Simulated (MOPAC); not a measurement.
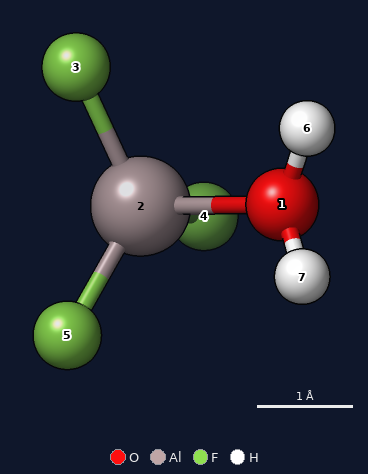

*The input geometry (ball-and-stick view, seen at a tilt; atoms are numbered from 1 in the order of the input). Sticks mark near contacts.*

# AlH2OF3: frequency calculation (part 1 of 2)

AlH2OF3, computed with PM3, closed shell (MOPAC 23.2.5).

The geometry was optimised with PM3.

**What the program printed**
```
MOPAC v23.2.5
PM3 CALCULATION RESULTS

 *  PM3        - The PM3 Hamiltonian to be used
 *  FORCE      - FORCE CALCULATION SPECIFIED
 *  THREADS=1  - MULTI-THREADING NOT USED
 *  AUX        - OUTPUT AUXILIARY INFORMATION
 *  THERMO     - THERMODYNAMIC QUANTITIES TO BE CALCULATED
PM3 THERMO(298,398,100) FORCE AUX(PRECISION=9) THREADS=1
 AlF3H2O charge 0

   ATOM   CHEMICAL          X               Y               Z
  NUMBER   SYMBOL      (ANGSTROMS)     (ANGSTROMS)     (ANGSTROMS)

     1       O         -0.85161400  *   0.58558900  *   0.34399200  *
     2      Al          0.48982000  *  -0.52548600  *  -0.38739400  *
     3       F          1.01408500  *  -1.27640400  *   0.99949600  *
     4       F         -0.32450800  *  -1.47802700  *  -1.47336900  *
     5       F          1.48901300  *   0.63502600  *  -1.03316100  *
     6       H         -1.16062400  *   0.45744000  *   1.23973000  *
     7       H         -0.89790900  *   1.51337600  *   0.11745800  *

          CARTESIAN COORDINATES

    NO.       ATOM           X           Y           Z

     1         O         -0.8516      0.5856      0.3440
     2        Al          0.4898     -0.5255     -0.3874
     3         F          1.0141     -1.2764      0.9995
     4         F         -0.3245     -1.4780     -1.4734
     5         F          1.4890      0.6350     -1.0332
     6         H         -1.1606      0.4574      1.2397
     7         H         -0.8979      1.5134      0.1175

           Empirical Formula: H2 O Al F3  =     7 atoms

      MOLECULAR POINT GROUP   :   Cs

      RHF CALCULATION, NO. OF DOUBLY OCCUPIED LEVELS = 16

          HEAT OF FORMATION =    -378.436358 KCALS/MOLE

          CARTESIAN COORDINATE DERIVATIVES

   NUMBER  ATOM         X            Y            Z

     1       O     -0.001708    -0.002090    -0.003467
     2      Al      0.000385    -0.000831     0.000890
     3       F      0.000196     0.000619    -0.000276
     4       F     -0.000253     0.000296    -0.000695
     5       F      0.000114     0.000005     0.000023
     6       H     -0.000436    -0.000416     0.000515
     7       H      0.001702     0.002418     0.003009

 DIPOLE           X         Y         Z       TOTAL
 POINT-CHG.    -4.833     0.216    -0.369     4.851
 HYBRID        -0.887     0.160    -0.274     0.942
 SUM           -5.720     0.376    -0.643     5.768

          GRADIENT NORM =   0.00636

          MOLECULAR WEIGHT =  101.99

          ROTATIONAL CONSTANTS IN CM(-1)

          A =    0.11554554   B =    0.11472358   C =    0.10826938

           PRINCIPAL MOMENTS OF INERTIA IN UNITS OF 10**(-40)*GRAM-CM**2

          A =      242.2660   B =      244.0017   C =      258.5473

          ORIENTATION OF MOLECULE IN FORCE CALCULATION

    NO.       ATOM         X         Y         Z

     1          O      -1.7239   -0.0066    0.0113
     2         Al       0.1652   -0.0066    0.0113
     3          F       0.4422    1.6321    0.0113
     4          F       0.5677   -0.8177    1.4005
     5          F       0.4422   -0.8121   -1.4158
     6          H      -2.2147    0.7943    0.1899
     7          H      -2.2147   -0.5553   -0.5988

    FIRST DERIVATIVES WILL BE USED IN THE CALCULATION OF SECOND DERIVATIVES

          ESTIMATED TIME TO COMPLETE CALCULATION =        0.00 SECONDS

    FOR POINT-GROUP Cs   THERE ARE   2 UNIQUE SYMMETRY FUNCTIONS.

 STEP:   1 TIME =     0.00 SECS, INTEGRAL =      0.00 TIME LEFT: 172800.00
 STEP:   2 TIME =     0.00 SECS, INTEGRAL =      0.00 TIME LEFT: 172800.00
 STEP:   3 TIME =     0.00 SECS, INTEGRAL =      0.00 TIME LEFT: 172800.00
 STEP:   4 TIME =     0.00 SECS, INTEGRAL =      0.00 TIME LEFT: 172800.00
 STEP:   5 TIME =     0.00 SECS, INTEGRAL =      0.01 TIME LEFT: 172799.99
 STEP:   6 TIME =     0.00 SECS, INTEGRAL =      0.01 TIME LEFT: 172799.99
 STEP:   7 TIME =     0.00 SECS, INTEGRAL =      0.01 TIME LEFT: 172799.99
 STEP:   8 TIME =     0.00 SECS, INTEGRAL =      0.01 TIME LEFT: 172799.99
 STEP:   9 TIME =     0.00 SECS, INTEGRAL =      0.01 TIME LEFT: 172799.99
 STEP:  10 TIME =     0.00 SECS, INTEGRAL =      0.01 TIME LEFT: 172799.99
 STEP:  11 TIME =     0.00 SECS, INTEGRAL =      0.02 TIME LEFT: 172799.98
 STEP:  12 TIME =     0.00 SECS, INTEGRAL =      0.02 TIME LEFT: 172799.98
 STEP:  13                       INTEGRAL =      0.02 TIME LEFT: 172799.98
 STEP:  14                       INTEGRAL =      0.02 TIME LEFT: 172799.98
 STEP:  15                       INTEGRAL =      0.02 TIME LEFT: 172799.98
 STEP:  16 TIME =     0.00 SECS, INTEGRAL =      0.02 TIME LEFT: 172799.98
 STEP:  17 TIME =     0.00 SECS, INTEGRAL =      0.02 TIME LEFT: 172799.98
 STEP:  18 TIME =     0.00 SECS, INTEGRAL =      0.02 TIME LEFT: 172799.98
 STEP:  19                       INTEGRAL =      0.02 TIME LEFT: 172799.98
 STEP:  20                       INTEGRAL =      0.02 TIME LEFT: 172799.98
 STEP:  21                       INTEGRAL =      0.02 TIME LEFT: 172799.98

(To convert to Hartree/Bohr^2, multiply by (10^(-21) x N x a0^2)/(4.184 x 627.51) =  0.0642)

           FORCE MATRIX IN MILLIDYNES/ANGSTROM

                  O  1      Al  2       F  3       F  4       F  5       H  6
 ------------------------------------------------------------------------------
     O    1  13.692711
    Al    2   1.743483  12.924425
     F    3   0.256075   5.764834   6.285631
     F    4   0.202692   5.839595   0.312194   6.348508
     F    5   0.256004   5.764371   0.295589   0.312163   6.285631
     H    6   7.829448   0.515798   0.034401   0.020505   0.025971   8.706306
     H    7   7.829537   0.515812   0.025972   0.020523   0.034372   1.071676

                  H  7
 ------------------
     H    7   8.706306

          HEAT OF FORMATION =    -378.436358 KCALS/MOLE

          ZERO POINT ENERGY      22.026 KCAL/MOL

           NORMAL COORDINATE ANALYSIS (Total motion = 1 Angstrom)

   Root No.       1         2         3         4         5         6         7         8

                 1 A"      1 A'      2 A"      2 A'      3 A'      3 A"      4 A'      5 A'

                 139.9     146.1     151.9     211.3     220.4     226.3     419.2     658.8

           1   -0.0000   -0.0126   -0.0000    0.1434   -0.0563   -0.0000    0.0555    0.1846
           2    0.0286    0.0778    0.1050    0.0031   -0.0111    0.0291    0.0377   -0.0153
           3    0.0167   -0.1332    0.0613   -0.0053    0.0189    0.0170   -0.0645    0.0263
           4    0.0000   -0.0064    0.0000    0.1399   -0.0721    0.0000   -0.0231   -0.1067
           5   -0.0208   -0.0198   -0.0162    0.0310    0.0494   -0.0839   -0.0058   -0.0023
           6   -0.0122    0.0338   -0.0095   -0.0531   -0.0846   -0.0490    0.0099    0.0038
           7   -0.0362   -0.0635   -0.0889   -0.1118    0.0659   -0.0049   -0.0033   -0.0076
           8   -0.0129   -0.0083    0.0007    0.0745    0.0250   -0.0827   -0.0124   -0.0335
           9   -0.0043    0.0534   -0.0237    0.0914    0.1465    0.0859   -0.0092    0.0010
          10   -0.0000    0.1435    0.0000   -0.1068    0.0299   -0.0000    0.0079   -0.0144
          11    0.0121    0.0002   -0.0533   -0.0002    0.0618    0.1417   -0.0042    0.0252
          12    0.0071   -0.0003   -0.0311    0.0003   -0.1058    0.0827    0.0073   -0.0431
          13    0.0362   -0.0635    0.0889   -0.1118    0.0659    0.0049   -0.0033   -0.0076
          14   -0.0101   -0.0424   -0.0203   -0.1162   -0.1399    0.0342    0.0141    0.0156
          15   -0.0091    0.0335    0.0123   -0.0200    0.0502   -0.1143    0.0062    0.0297
          16    0.0350    0.0314    0.0789    0.1027   -0.1119    0.0802   -0.1446    0.2416
          17   -0.0395    0.1235    0.2143   -0.0428   -0.0712    0.1240   -0.1878    0.0774
          18    0.4224   -0.2123   -0.2052    0.0780    0.1266   -0.1804    0.3456   -0.1460
          19   -0.0351    0.0314   -0.0789    0.1027   -0.1119   -0.0802   -0.1446    0.2416
          20    0.3484    0.1242   -0.0734   -0.0469   -0.0752   -0.0963   -0.2087    0.0891
          21   -0.2420   -0.2119    0.2874    0.0756    0.1242    0.1967    0.3334   -0.1391

   Root No.       9        10        11        12        13        14        15

                 4 A"      6 A'      7 A'      5 A"      8 A'      6 A"      9 A'

                 753.3     808.5    1035.5    1037.9    1762.1    3847.2    3989.2

           1   -0.0000    0.0454   -0.0126    0.0000   -0.0421    0.0000    0.0269
           2    0.0504   -0.0037    0.0032   -0.0148    0.0085   -0.0407   -0.0066
           3    0.0294    0.0064   -0.0055   -0.0086   -0.0146   -0.0238    0.0113
           4   -0.0000   -0.1264    0.0248   -0.0001   -0.0024    0.0000    0.0013
           5    0.0008   -0.0057   -0.1495    0.2173    0.0006   -0.0004   -0.0001
           6    0.0004    0.0096    0.2561    0.1269   -0.0009   -0.0003    0.0002
           7   -0.0066    0.0407    0.0248   -0.0356    0.0000    0.0001   -0.0000
           8   -0.0189    0.2369    0.1366   -0.2023   -0.0003   -0.0000   -0.0001
           9    0.0009   -0.0002   -0.0011   -0.0007   -0.0001   -0.0000   -0.0000
          10    0.0000    0.0546   -0.0717    0.0000   -0.0000    0.0000   -0.0000
          11    0.0017   -0.1113    0.1421   -0.0009   -0.0001   -0.0000    0.0000
          12    0.0010    0.1907   -0.2434   -0.0005    0.0002   -0.0000   -0.0000
          13    0.0066    0.0407    0.0248    0.0357    0.0000   -0.0001   -0.0000
          14   -0.0085   -0.1162   -0.0662   -0.1000    0.0002   -0.0000    0.0000
          15   -0.0169   -0.2065   -0.1195   -0.1758    0.0002    0.0000    0.0001
          16   -0.4003    0.0492   -0.0232    0.1391    0.3651   -0.2584   -0.2302
          17   -0.1994    0.0167   -0.0219    0.0745    0.1575    0.3903    0.4100
          18   -0.0432   -0.0290    0.0507    0.0246    0.2610    0.0870    0.1159
          19    0.4004    0.0491   -0.0232   -0.1391    0.3652    0.2582   -0.2300
          20   -0.1355    0.0171   -0.0333    0.0580   -0.3046    0.2677   -0.3025
          21   -0.1523   -0.0287    0.0440    0.0528   -0.0088    0.2972   -0.3002

           MASS-WEIGHTED COORDINATE ANALYSIS (NORMAL COORDINATES)

   Root No.       1         2         3         4         5         6         7         8

                 1 A"      1 A'      2 A"      2 A'      3 A'      3 A"      4 A'      5 A'

                 139.9     146.1     151.9     211.3     220.4     226.3     419.2     658.8

           1   -0.0000   -0.0460   -0.0001    0.3852   -0.1663   -0.0000    0.3069    0.6925
           2    0.1689    0.2833    0.4609    0.0084   -0.0327    0.0971    0.2085   -0.0575
           3    0.0987   -0.4852    0.2691   -0.0142    0.0560    0.0567   -0.3570    0.0986
           4    0.0000   -0.0305    0.0000    0.4881   -0.2767    0.0001   -0.1658   -0.5200
           5   -0.1597   -0.0935   -0.0924    0.1082    0.1895   -0.3638   -0.0414   -0.0110
           6   -0.0933    0.1601   -0.0540   -0.1852   -0.3246   -0.2124    0.0708    0.0187
           7   -0.2330   -0.2523   -0.4253   -0.3274    0.2121   -0.0177   -0.0197   -0.0310
           8   -0.0830   -0.0331    0.0034    0.2182    0.0807   -0.3009   -0.0746   -0.1371
           9   -0.0278    0.2121   -0.1136    0.2674    0.4718    0.3127   -0.0556    0.0040
          10   -0.0000    0.5699    0.0000   -0.3125    0.0963   -0.0001    0.0478   -0.0587
          11    0.0777    0.0008   -0.2549   -0.0007    0.1990    0.5156   -0.0256    0.1029
          12    0.0454   -0.0012   -0.1488    0.0010   -0.3409    0.3010    0.0439   -0.1762
          13    0.2331   -0.2523    0.4254   -0.3272    0.2122    0.0177   -0.0197   -0.0309
          14   -0.0649   -0.1685   -0.0971   -0.3403   -0.4505    0.1244    0.0850    0.0639
          15   -0.0586    0.1329    0.0589   -0.0586    0.1617   -0.4157    0.0376    0.1213
          16    0.0519    0.0287    0.0869    0.0693   -0.0830    0.0672   -0.2008    0.2275
          17   -0.0585    0.1130    0.2362   -0.0288   -0.0528    0.1039   -0.2609    0.0729
          18    0.6258   -0.1941   -0.2261    0.0526    0.0939   -0.1512    0.4801   -0.1374
          19   -0.0520    0.0287   -0.0870    0.0693   -0.0830   -0.0672   -0.2008    0.2275
          20    0.5162    0.1136   -0.0809   -0.0316   -0.0558   -0.0807   -0.2899    0.0839
          21   -0.3586   -0.1938    0.3168    0.0510    0.0921    0.1648    0.4631   -0.1310

   Root No.       9        10        11        12        13        14        15

                 4 A"      6 A'      7 A'      5 A"      8 A'      6 A"      9 A'

                 753.3     808.5    1035.5    1037.9    1762.1    3847.2    3989.2
```

Time and hardware: the MOPAC run behind this (7 atoms in its input) needed 0.04 s (wall time) on one thread of Intel Xeon 6975P-C (Granite Rapids). Launch command: `mopac mol.mop`. The host was shared, so the time is rough.
